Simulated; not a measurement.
# Rb on Nb(110): the work function

The potential energy of an electron, averaged over planes parallel to the surface, for a clean slab of Nb(110) and one with Rb on its upper face (PBE-D3(BJ)). Zero is each slab's Fermi level.

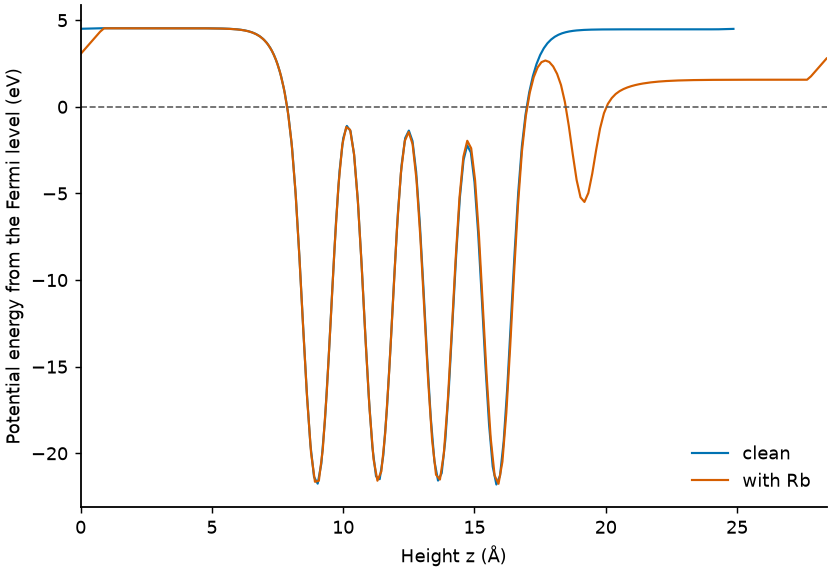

There is one Rb atom to 30.8 Å² of surface. Rb lowers the work function of the covered face from 4.47 to 1.56 eV; the bare lower face of the same slab stays at 4.53 eV. A drop means that the layer carries a dipole with its positive end outwards, of 0.50 e Å for each adsorbate. The slopes at the cell's edges are the counter-step of the dipole correction.

Unless a measurement is named, the values are calculated.

Wall times of the underlying runs (PBE-D3(BJ), cutoff 420 eV), all on 4 threads of Arm Neoverse N1, shared host:

| run | formula | atoms | k-mesh | wall time |
| --- | --- | --- | --- | --- |
| relaxation of atoms | Nb | 4 | 11×11×1 | 39 s |
| relaxation of atoms and DOS | RbNb16 | 17 | 6×6×1 | 9.6 min |
